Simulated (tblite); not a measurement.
# GFN1-xTB run of C4H4O2 (3-butynoic acid)

What is the electronic atomisation energy of C4H4O2 (3-butynoic acid) at GFN1-xTB? 

The calculation is run with tblite 0.8.0.

12 further runs of the same task are left out: 12 set aside as unsound or not needed.

## (1) Starting point

C4H4O2: 10 atoms, total charge 0, spin state singlet. As SMILES, `C#CCC(=O)O`. The shape is that of a PBE0-D4/def2-TZVP optimisation. This is one conformer, not always the lowest.

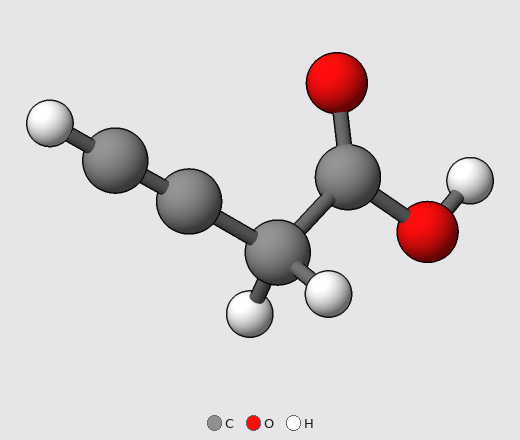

Viewed from a chosen angle; carbon grey, oxygen red, hydrogen white.

## (2) Energy and gradient at GFN1-xTB

Contents of start.xyz:

```xyz
10

C     -1.741400    -1.644500    -0.764600
C     -0.758400    -1.100700    -0.348500
C      0.438600    -0.464500     0.157300
C      0.372900     1.046800     0.185600
O     -0.544200     1.730300    -0.159200
O      1.526500     1.542000     0.667900
H     -2.619600    -2.117300    -1.135900
H      0.659700    -0.803600     1.175000
H      1.311700    -0.745200    -0.441400
H      1.437300     2.505300     0.666800
```

Contents of script.py:

```python
# GFN1-xTB energy and gradient with ASE
import json
import numpy as np
from ase.io import read
from tblite.ase import TBLite
from ase.units import Debye

mol = read("start.xyz")
start = mol.get_positions()

mol.calc = TBLite(
    method="GFN1-xTB",
    charge=0,
    accuracy=0.1,
    spin_polarization=1.0,
    verbosity=0,
)
print(f"Potential energy: {mol.get_potential_energy():.6f} eV")
print(f"Dipole: {np.linalg.norm(mol.get_dipole_moment()) / Debye:.4f} D")
print("Charges:", np.round(mol.get_charges(), 4))
print("Forces (eV/angstrom):")
for a, F in zip(mol, mol.get_forces()):
    print(f"{a.symbol:<2} {F[0]:11.6f} {F[1]:11.6f} {F[2]:11.6f}")
json.dump(dict(energy=mol.get_potential_energy(), forces=mol.get_forces().tolist(), dipole=mol.get_dipole_moment().tolist(), charges=mol.get_charges().tolist(),
               symbols=mol.get_chemical_symbols(), start=start.tolist(), final=mol.positions.tolist()), open("results.json", "w"))
```

Command:

```bash
$ python script.py
```

What it wrote:

```text
Potential energy: -542.847842 eV
Dipole: 2.3993 D
Charges: [-0.0818 -0.0163 -0.0554  0.5901 -0.5144 -0.5147  0.0665  0.0714  0.0714
  0.3833]
Forces (eV/angstrom):
C    -0.285742   -0.109748   -0.119269
C    -0.163168   -0.098510   -0.069231
C     0.327373   -0.132241    0.128874
C     0.167342   -0.165279    0.058091
O     0.035184    0.121924    0.019712
O    -0.358306   -0.004594   -0.143433
H     0.223475    0.117136    0.094364
H    -0.072485    0.018728    0.050762
H    -0.017159    0.024243   -0.085816
H     0.143485    0.228341    0.065946
```

It took 0.67 s on 1 thread of Intel Xeon at 2.70GHz, shared host.

## (3) The C atom: a single-point energy at GFN1-xTB

Contents of xtb_job.py:

```python
# GFN1-xTB single point
import json
import numpy as np
from tblite.interface import Calculator
from tblite.interface import symbols_to_numbers

geometry = """
C      0.000000     0.000000     0.000000
"""
lines = [l.split() for l in geometry.strip().splitlines()]
symbols = [l[0] for l in lines]
numbers = np.array(symbols_to_numbers(symbols))
positions = np.array([l[1:4] for l in lines], float) / 0.529177210903

calculator = Calculator("GFN1-xTB", numbers, positions, charge=0, uhf=2)
calculator.set("accuracy", 0.1)
calculator.add("spin-polarization", 1.0)
wfn = calculator.singlepoint()

print(f"total energy: {wfn.get('energy') * 2625.4996:.8f} kJ/mol")
eps = np.atleast_2d(wfn.get("orbital-energies")) * 27.211386
occ = np.atleast_2d(wfn.get("orbital-occupations"))
filled = occ.sum(axis=0) if eps.shape[0] == 1 else occ[0]
homo = np.nonzero(filled > 0.5)[0].max()
print(f"HOMO {eps[0, homo]:.4f} eV")
if homo + 1 < eps.shape[1]:
    print(f"LUMO {eps[0, homo + 1]:.4f} eV, gap {eps[0, homo + 1] - eps[0, homo]:.4f} eV")
mu = wfn.get("dipole") * 2.541746
print(f"Dipole moment: {np.linalg.norm(mu):.4f} D, components " + " ".join(f"{c:.4f}" for c in mu))
q = wfn.get("charges")
print("Charges:", " ".join(f"{s}{i + 1}={c:+.4f}" for i, (s, c) in enumerate(zip(symbols, q))))
out = {k: np.asarray(wfn.get(k)).tolist() for k in ("energy", "gradient", "charges", "dipole", "orbital-energies", "orbital-occupations")}
out.update(symbols=symbols, positions=(positions * 0.529177210903).tolist())
json.dump(out, open("results.json", "w"))
```

Run the same way, it converges to -1.78467 Eh (log not shown).

## (4) The H atom: a single-point energy at GFN1-xTB

Contents of script.py:

```python
# GFN1-xTB single point
import json
import numpy as np
from tblite.interface import Calculator
from tblite.interface import symbols_to_numbers

geometry = """
H      0.000000     0.000000     0.000000
"""
lines = [l.split() for l in geometry.strip().splitlines()]
symbols = [l[0] for l in lines]
numbers = np.array(symbols_to_numbers(symbols))
positions = np.array([l[1:4] for l in lines], float) / 0.52917721

tb = Calculator("GFN1-xTB", numbers, positions, charge=0, uhf=1)
tb.set("verbosity", 0)
tb.set("accuracy", 0.1)
tb.add("spin-polarization", 1.0)
wfn = tb.singlepoint()

print(f"E(total): {wfn.get('energy') * 627.5095:.8f} kcal/mol")
eps = np.atleast_2d(wfn.get("orbital-energies")) * 27.211386
occ = np.atleast_2d(wfn.get("orbital-occupations"))
filled = occ.sum(axis=0) if eps.shape[0] == 1 else occ[0]
homo = np.nonzero(filled > 0.5)[0].max()
print("  MO   occupation   energy/eV")
for i in range(max(0, homo - 4), min(eps.shape[1], homo + 5)):
    print(f"{i + 1:4d} {filled[i]:10.4f} {eps[0, i]:12.4f}")
mu = wfn.get("dipole") * 2.541746
print(f"Dipole moment: {np.linalg.norm(mu):.4f} D, components " + " ".join(f"{c:.4f}" for c in mu))
q = wfn.get("charges")
print("Charges:", " ".join(f"{s}{i + 1}={c:+.4f}" for i, (s, c) in enumerate(zip(symbols, q))))
out = {k: np.asarray(wfn.get(k)).tolist() for k in ("energy", "gradient", "charges", "dipole", "orbital-energies", "orbital-occupations")}
out.update(symbols=symbols, positions=(positions * 0.529177210903).tolist())
json.dump(out, open("results.json", "w"))
```

Run the same way, it converges to -0.43724 Eh (log not shown).

## (5) The O atom: the energy at GFN1-xTB

Contents of input.xyz:

```xyz
1

O      0.000000     0.000000     0.000000
```

Contents of script.py:

```python
# GFN1-xTB single point
import json
import numpy as np
from tblite.interface import Calculator
from tblite.interface import symbols_to_numbers

symbols = list(map(str, np.loadtxt("input.xyz", skiprows=2, usecols=0, dtype=str, ndmin=1)))
numbers = np.array(symbols_to_numbers(symbols))
positions = np.loadtxt("input.xyz", skiprows=2, usecols=(1, 2, 3), ndmin=2) / 0.52917721

tb = Calculator("GFN1-xTB", numbers, positions, charge=0, uhf=2)
tb.set("accuracy", 0.1)
tb.add("spin-polarization", 1.0)
result = tb.singlepoint()

print(f"E(total): {result.get('energy'):.8f} Eh")
eps = np.atleast_2d(result.get("orbital-energies")) * 27.211386
occ = np.atleast_2d(result.get("orbital-occupations"))
filled = occ.sum(axis=0) if eps.shape[0] == 1 else occ[0]
homo = np.nonzero(filled > 0.5)[0].max()
print(f"HOMO {eps[0, homo]:.4f} eV")
if homo + 1 < eps.shape[1]:
    print(f"LUMO {eps[0, homo + 1]:.4f} eV, gap {eps[0, homo + 1] - eps[0, homo]:.4f} eV")
mu = result.get("dipole") * 2.541746
print(f"|mu|: {np.linalg.norm(mu):.4f} D, components " + " ".join(f"{c:.4f}" for c in mu))
q = result.get("charges")
print("Charges:", " ".join(f"{s}{i + 1}={c:+.4f}" for i, (s, c) in enumerate(zip(symbols, q))))
out = {k: np.asarray(result.get(k)).tolist() for k in ("energy", "gradient", "charges", "dipole", "orbital-energies", "orbital-occupations")}
out.update(symbols=symbols, positions=(positions * 0.529177210903).tolist())
json.dump(out, open("results.json", "w"))
```

Run the same way, it converges to -4.40654 Eh (log not shown).

## (6) Summary of results

At GFN1-xTB:

| quantity | value |
| --- | --- |
| molecule: total energy | -19.94929 Eh |
| molecule: dipole moment | 2.40 D |
| molecule: largest force on an atom | 0.386 eV/Å |
| C atom: total energy | -1.78467 Eh |
| C atom: dipole moment | 0.00 D |
| C atom: HOMO energy (as the program lists it) | -11.29 eV |
| C atom: largest force on an atom | 0.000 eV/Å |
| H atom: total energy | -0.43724 Eh |
| H atom: dipole moment | 0.00 D |
| H atom: HOMO energy (as the program lists it) | -12.87 eV |
| H atom: largest force on an atom | 0.000 eV/Å |
| O atom: total energy | -4.40654 Eh |
| O atom: dipole moment | 0.00 D |
| O atom: HOMO energy (as the program lists it) | -19.40 eV |
| O atom: largest force on an atom | 0.000 eV/Å |
| electronic atomisation energy | 61.186 eV |

Taking the molecule apart into free atoms costs 61.19 eV (1411 kcal/mol), before zero-point energy and without spin-orbit coupling. The largest force (molecule) is 0.39 eV/Å: the shape isn't a stationary point for this species at this level. Tight-binding and semi-empirical models aren't fitted to free atoms, so this value can be far from the true one.
